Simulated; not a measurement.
## C2H6BFO: geometry relaxation

The run: geometry relaxation of C2H6BFO, SMILES COB(C)F. Method and program: B3LYP/6-31G*, RKS.

The geometry comes from this level: PBE0-D4/def2-TZVP. Figures and captions count atoms from 1; the log counts them from 0 in places.

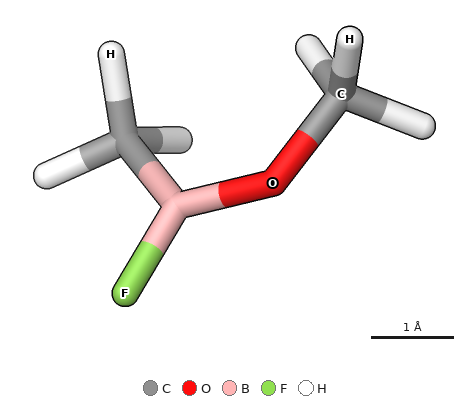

**Figure 1.** The starting structure (stick view, seen at a tilt). Bond lengths as drawn: B–C 1.57 Å, B–F 1.33 Å, B–O 1.35 Å, C–H 1.09 Å and C–O 1.41 Å.

### Key numbers

```tsv
quantity	value
outcome	converged
total energy	−279.855186 hartree
basis functions	87
largest force	0.002 eV/Å
SCF solution under orbital rotations	stable
HOMO	−8.43 eV
LUMO	1.21 eV
dipole moment	2.67 D
hardware	1 thread of Arm Neoverse V2, 24 GiB of memory available, shared host
wall time	24 s
peak memory	0.17 GiB
```

### The input
```yaml
basis:
  gaussian:
    orbitals: "6-31G*"
crystal:
  periodic: [false, false, false]
  atoms:
    - {symbol: C, position_ang: [-1.364400, 0.711100, 0.538500]}
    - {symbol: O, position_ang: [-0.241000, 1.227800, -0.135300]}
    - {symbol: B, position_ang: [0.818600, 0.482700, -0.508900]}
    - {symbol: C, position_ang: [0.993200, -1.057900, -0.270600]}
    - {symbol: F, position_ang: [1.779200, 1.165200, -1.136000]}
    - {symbol: H, position_ang: [-1.458500, 1.207100, 1.506900]}
    - {symbol: H, position_ang: [-2.259100, 0.924300, -0.050000]}
    - {symbol: H, position_ang: [-1.294000, -0.367700, 0.698100]}
    - {symbol: H, position_ang: [0.947600, -1.307000, 0.794000]}
    - {symbol: H, position_ang: [1.947400, -1.412800, -0.660100]}
    - {symbol: H, position_ang: [0.196300, -1.629800, -0.756000]}
hamiltonian:
  xc: {name: B3LYP}
relax:
  f_tol: 0.002
output: {orbitals: {seedname: orbitals}}
```

Launch command:
```bash
dft run job.yaml --threads 1 --pin off --max-ram 3480MiB --events-out events.jsonl --progress --plain --runs-dir runs
```

### Log
```
The last accepted step is kept in runs//last_step.txt (removed where the run ends without a failure and the disk answers)
Functional definition: B3LYP
  name "B3LYP"
  parameter a0 = 0.2
  parameter ax = 0.72
  parameter ac = 0.81
  exchange = (1 - a0 - ax)*slater_x + ax*b88_x + a0*exact_x
  correlation = (1 - ac)*vwn_rpa_c + ac*lyp_c
969 factors; integrals over basis functions are off by at most 4.0e-4 eV
mean field evaluation 1: about -7608.3222 eV, gradient 5.9e1 eV
mean field evaluation 2: about -7604.7459 eV, gradient 7.4e1 eV
mean field evaluation 4: about -7615.2126 eV, gradient 2.3e0 eV
mean field evaluation 8: about -7615.2401 eV, gradient 2.8e-2 eV
mean field -7615.24009485 eV, -279.8549116905 hartree, gradient 2.7e-5 eV, S^2 0.000000; 0 other end points of the search recorded, 0 dependent functions left out
the calculation of the forces begins
reference -7615.24027379 eV, -279.8549182666 hartree; 20, 20 occupied and 67, 67 virtual orbitals, 969 factors
relax step   1: F+E_penalty+E_count = -7615.24009485 eV  Δ(F+E_penalty+E_count) = +0.000e0 eV  max|allowed force component| = 2.422e-1 eV/Å  Δτ_max = 0.0000 Å  (25 SCF iters, accepted)
these checks for a lower state are left out or cut short: starts, cluster_reference, orbital_swaps, neighbouring_geometries, increment
969 factors; integrals over basis functions are off by at most 4.0e-4 eV
mean field evaluation 16: about -7615.2268 eV, gradient 7.6e-1 eV
mean field -7615.24666961 eV, -279.8551533085 hartree, gradient 1.4e-5 eV, S^2 0.000000; 0 other end points of the search recorded, 0 dependent functions left out
the calculation of the forces begins
reference -7615.24684886 eV, -279.8551598958 hartree; 20, 20 occupied and 67, 67 virtual orbitals, 969 factors
relax step   2: F+E_penalty+E_count = -7615.24666961 eV  Δ(F+E_penalty+E_count) = -6.575e-3 eV  max|allowed force component| = 9.780e-2 eV/Å  Δτ_max = 0.0223 Å  (30 SCF iters, accepted)
these checks for a lower state are left out or cut short: starts, cluster_reference, orbital_swaps, neighbouring_geometries, increment
969 factors; integrals over basis functions are off by at most 4.1e-4 eV
mean field -7615.24734364 eV, -279.8551780789 hartree, gradient 8.1e-6 eV, S^2 0.000000; 0 other end points of the search recorded, 0 dependent functions left out
the calculation of the forces begins
reference -7615.24752298 eV, -279.8551846694 hartree; 20, 20 occupied and 67, 67 virtual orbitals, 969 factors
relax step   3: F+E_penalty+E_count = -7615.24734364 eV  Δ(F+E_penalty+E_count) = -6.740e-4 eV  max|allowed force component| = 3.350e-2 eV/Å  Δτ_max = 0.0058 Å  (24 SCF iters, accepted)
these checks for a lower state are left out or cut short: starts, cluster_reference, orbital_swaps, neighbouring_geometries, increment
969 factors; integrals over basis functions are off by at most 4.1e-4 eV
mean field evaluation 32: about -7615.2474 eV, gradient 5.5e-5 eV
mean field -7615.24736184 eV, -279.8551787474 hartree, gradient 5.5e-5 eV, S^2 0.000000; 0 other end points of the search recorded, 0 dependent functions left out
the calculation of the forces begins
reference -7615.24754116 eV, -279.8551853373 hartree; 20, 20 occupied and 67, 67 virtual orbitals, 969 factors
relax step   4: F+E_penalty+E_count = -7615.24736184 eV  Δ(F+E_penalty+E_count) = -1.819e-5 eV  max|allowed force component| = 8.408e-3 eV/Å  Δτ_max = 0.0011 Å  (20 SCF iters, accepted)
these checks for a lower state are left out or cut short: starts, cluster_reference, orbital_swaps, neighbouring_geometries, increment
969 factors; integrals over basis functions are off by at most 4.1e-4 eV
mean field -7615.24736771 eV, -279.8551789633 hartree, gradient 5.5e-5 eV, S^2 0.000000; 0 other end points of the search recorded, 0 dependent functions left out
the calculation of the forces begins
reference -7615.24754701 eV, -279.8551855526 hartree; 20, 20 occupied and 67, 67 virtual orbitals, 969 factors
relax step   5: F+E_penalty+E_count = -7615.24736771 eV  Δ(F+E_penalty+E_count) = -5.873e-6 eV  max|allowed force component| = 5.708e-3 eV/Å  Δτ_max = 0.0010 Å  (19 SCF iters, accepted)
these checks for a lower state are left out or cut short: starts, cluster_reference, orbital_swaps, neighbouring_geometries, increment
969 factors; integrals over basis functions are off by at most 4.1e-4 eV
mean field -7615.24736937 eV, -279.8551790242 hartree, gradient 2.7e-5 eV, S^2 0.000000; 0 other end points of the search recorded, 0 dependent functions left out
the calculation of the forces begins
reference -7615.24754867 eV, -279.8551856136 hartree; 20, 20 occupied and 67, 67 virtual orbitals, 969 factors
relax step   6: F+E_penalty+E_count = -7615.24736937 eV  Δ(F+E_penalty+E_count) = -1.658e-6 eV  max|allowed force component| = 1.460e-3 eV/Å  Δτ_max = 0.0014 Å  (19 SCF iters, accepted)
```

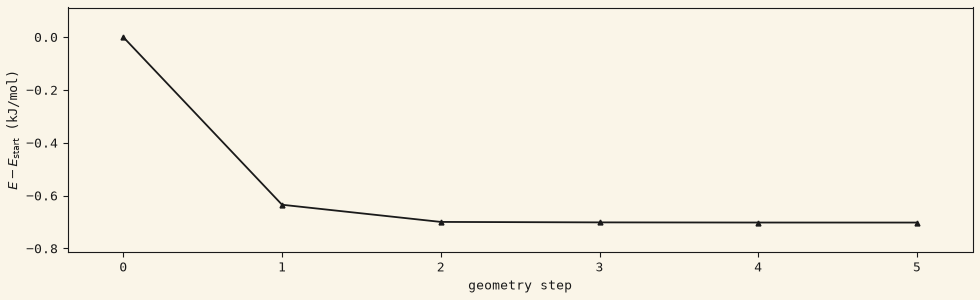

**Figure 2.** Progress of the relaxation, step by step (the first geometry is step 0 here and step 1 in the log).

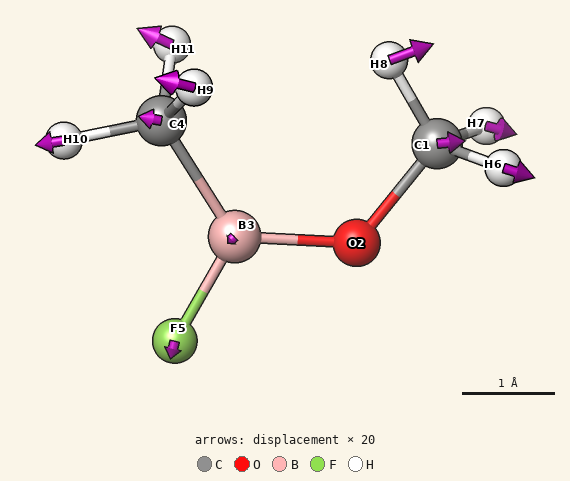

**Figure 3.** The starting structure with the displacements as pink arrows, magnified 20 times (ball-and-stick view, seen at a tilt). The two geometries are laid on each other by the best rigid fit. The energy falls by 0.70 kJ/mol in 5 geometry steps. The largest force component goes from 0.24 to 0.0015 eV/Å. The atom that moves furthest after the best rigid fit is H8 (0.026 Å). By element the largest moves are H 0.026 Å, C 0.016 Å, F 0.011 Å, B 0.006 Å, O 0.003 Å. Among the contacts that change: B3–C4 1.569 → 1.579 Å, C1–O2 1.408 → 1.418 Å, O2–B3 1.348 → 1.355 Å, B3–F5 1.335 → 1.340 Å. (Atoms are counted from 1 in the order of the input.)

```
969 factors; integrals over basis functions are off by at most 4.1e-4 eV
mean field -7615.24736937 eV, -279.8551790242 hartree, gradient 2.7e-5 eV, S^2 0.000000; 1 other end points of the search recorded, 0 dependent functions left out
the calculation of the forces begins
reference -7615.24754867 eV, -279.8551856136 hartree; 20, 20 occupied and 67, 67 virtual orbitals, 969 factors
Total energy: -7615.24754867 eV, -279.8551856136 hartree
Atom 0 at    -1.378204     0.717936     0.543478 Å, force     0.001222     0.000793    -0.001460 eV/Å
Atom 1 at    -0.242909     1.229659    -0.135338 Å, force    -0.001161    -0.000518     0.001192 eV/Å
Atom 2 at     0.823620     0.484159    -0.511449 Å, force     0.001242     0.001106     0.000425 eV/Å
Atom 3 at     1.002917    -1.066987    -0.273689 Å, force    -0.000137     0.000901     0.000191 eV/Å
Atom 4 at     1.785941     1.172965    -1.139058 Å, force    -0.000974    -0.001180     0.000014 eV/Å
Atom 5 at    -1.469882     1.220874     1.512051 Å, force     0.000018     0.000061     0.000022 eV/Å
Atom 6 at    -2.272387     0.937674    -0.049163 Å, force    -0.000303    -0.000158     0.000050 eV/Å
Atom 7 at    -1.317922    -0.363096     0.708532 Å, force     0.000255    -0.000273    -0.000132 eV/Å
Atom 8 at     0.965231    -1.323758     0.793047 Å, force     0.000115    -0.000337    -0.000115 eV/Å
Atom 9 at     1.960713    -1.418546    -0.667817 Å, force     0.000045     0.000030    -0.000175 eV/Å
Atom 10 at     0.208184    -1.647879    -0.759994 Å, force    -0.000323    -0.000425    -0.000011 eV/Å
Dipole moment:    -0.357603    -0.342084     0.251424 e Å
```

### Trajectory as extended XYZ (Å, eV, eV/Å), 6 frames, from step=1 to step=6
```
11
Properties=species:S:1:pos:R:3:forces:R:3 step=1 energy=-7615.24010
C    -1.3644    0.7111    0.5385   -0.1629  -0.0807   0.0970
O    -0.2410    1.2278   -0.1353    0.0242   0.2422  -0.0642
B     0.8186    0.4827   -0.5089    0.1154   0.0183  -0.0600
C     0.9932   -1.0579   -0.2706   -0.0229  -0.0845   0.0302
F     1.7792    1.1652   -1.1360    0.1808   0.1299  -0.1184
H    -1.4585    1.2071    1.5069   -0.0306   0.0468   0.1083
H    -2.2591    0.9243   -0.0500   -0.1106   0.0189  -0.0476
H    -1.2940   -0.3677    0.6981   -0.0378  -0.0833   0.0345
H     0.9476   -1.3070    0.7940    0.0127  -0.0602   0.1101
H     1.9474   -1.4128   -0.6601    0.0999  -0.0524  -0.0372
H     0.1963   -1.6298   -0.7560   -0.0683  -0.0949  -0.0526
11
Properties=species:S:1:pos:R:3:forces:R:3 step=2 energy=-7615.24667
C    -1.3735    0.7171    0.5417   -0.0978  -0.0390   0.0574
O    -0.2419    1.2286   -0.1351    0.0137   0.0768  -0.0232
B     0.8226    0.4835   -0.5108    0.0244   0.0022  -0.0144
C     1.0009   -1.0642   -0.2731   -0.0117  -0.0413   0.0151
F     1.7836    1.1702   -1.1393    0.0561   0.0421  -0.0362
H    -1.4681    1.2173    1.5107    0.0065   0.0200   0.0237
H    -2.2693    0.9345   -0.0482   -0.0176   0.0118  -0.0239
H    -1.3140   -0.3634    0.7070    0.0072  -0.0254   0.0011
H     0.9600   -1.3206    0.7926    0.0037  -0.0110   0.0310
H     1.9581   -1.4163   -0.6650    0.0355  -0.0152  -0.0140
H     0.2068   -1.6438   -0.7600   -0.0200  -0.0210  -0.0167
11
Properties=species:S:1:pos:R:3:forces:R:3 step=3 energy=-7615.24734
C    -1.3777    0.7186    0.5435   -0.0335  -0.0173   0.0199
O    -0.2430    1.2292   -0.1347    0.0217   0.0109  -0.0149
B     0.8234    0.4839   -0.5118   -0.0030   0.0015   0.0074
C     1.0033   -1.0670   -0.2738   -0.0002  -0.0082  -0.0009
F     1.7851    1.1728   -1.1401    0.0012   0.0010  -0.0025
H    -1.4701    1.2212    1.5124    0.0042  -0.0001  -0.0055
H    -2.2725    0.9383   -0.0487    0.0067   0.0007  -0.0001
H    -1.3188   -0.3627    0.7091    0.0034   0.0052  -0.0026
H     0.9640   -1.3246    0.7928    0.0003   0.0030  -0.0015
H     1.9619   -1.4181   -0.6666   -0.0018   0.0013   0.0004
H     0.2097   -1.6485   -0.7615    0.0010   0.0020   0.0001
11
Properties=species:S:1:pos:R:3:forces:R:3 step=4 energy=-7615.24736
C    -1.3781    0.7183    0.5437   -0.0080  -0.0062   0.0062
O    -0.2428    1.2294   -0.1349    0.0070   0.0046  -0.0013
B     0.8240    0.4842   -0.5109   -0.0084  -0.0028  -0.0079
C     1.0032   -1.0671   -0.2737    0.0024  -0.0002   0.0031
F     1.7852    1.1728   -1.1404    0.0014   0.0001   0.0033
H    -1.4704    1.2215    1.5121    0.0016   0.0000  -0.0020
H    -2.2724    0.9376   -0.0491    0.0029   0.0004  -0.0005
H    -1.3182   -0.3628    0.7094    0.0015   0.0020  -0.0012
H     0.9641   -1.3247    0.7928    0.0003  -0.0005  -0.0005
H     1.9615   -1.4183   -0.6669   -0.0009   0.0005   0.0006
H     0.2092   -1.6478   -0.7615    0.0003   0.0020   0.0003
11
Properties=species:S:1:pos:R:3:forces:R:3 step=5 energy=-7615.24737
C    -1.3782    0.7180    0.5438    0.0057   0.0007  -0.0034
O    -0.2427    1.2296   -0.1350   -0.0046   0.0001   0.0010
B     0.8236    0.4841   -0.5118    0.0011  -0.0003   0.0047
C     1.0030   -1.0670   -0.2737   -0.0006   0.0019  -0.0021
F     1.7855    1.1728   -1.1400   -0.0008  -0.0009  -0.0008
H    -1.4700    1.2211    1.5123    0.0000   0.0003   0.0005
H    -2.2723    0.9377   -0.0490   -0.0007   0.0000  -0.0002
H    -1.3179   -0.3630    0.7089   -0.0001  -0.0003   0.0002
H     0.9639   -1.3240    0.7929   -0.0001   0.0000   0.0001
H     1.9613   -1.4184   -0.6667    0.0000  -0.0002  -0.0002
H     0.2090   -1.6478   -0.7612    0.0000  -0.0012   0.0003
11
Properties=species:S:1:pos:R:3:forces:R:3 step=6 energy=-7615.24737
C    -1.3782    0.7179    0.5435    0.0012   0.0008  -0.0015
O    -0.2429    1.2297   -0.1353   -0.0012  -0.0005   0.0012
B     0.8236    0.4842   -0.5114    0.0012   0.0011   0.0004
C     1.0029   -1.0670   -0.2737   -0.0001   0.0009   0.0002
F     1.7859    1.1730   -1.1391   -0.0010  -0.0012   0.0000
H    -1.4699    1.2209    1.5121    0.0000   0.0001   0.0000
H    -2.2724    0.9377   -0.0492   -0.0003  -0.0002   0.0001
H    -1.3179   -0.3631    0.7085    0.0003  -0.0003  -0.0001
H     0.9652   -1.3238    0.7930    0.0001  -0.0003  -0.0001
H     1.9607   -1.4185   -0.6678    0.0000   0.0000  -0.0002
H     0.2082   -1.6479   -0.7600   -0.0003  -0.0004   0.0000
```

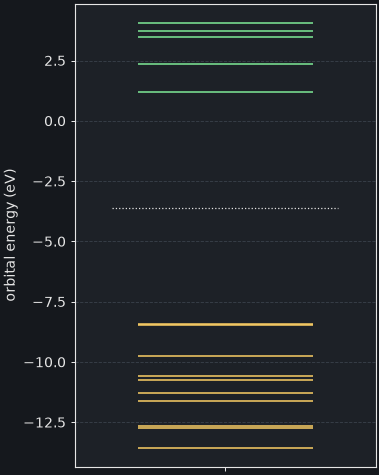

**Figure 4.** Orbital energies near the frontier; the dotted line parts filled from empty levels, and levels within 0.02 eV of each other stand side by side. Highest filled −8.43 eV, lowest empty 1.21 eV, 9.64 eV apart.

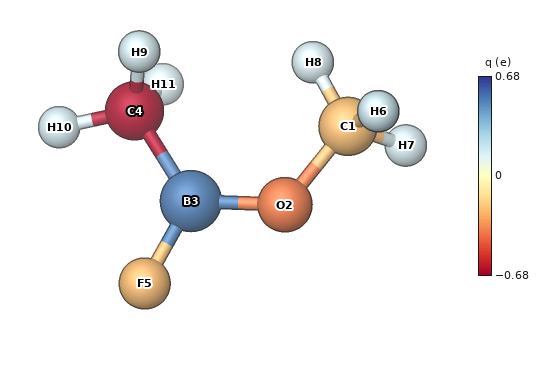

**Figure 5.** Mulliken charges, as the colour of each atom (ball-and-stick view, seen at a tilt; atoms are numbered from 1 in the order of the input; Mulliken charges depend strongly on the basis). By element: C −0.65 to −0.22, O −0.37, B +0.52, F −0.23 and H +0.15 to +0.17 e.
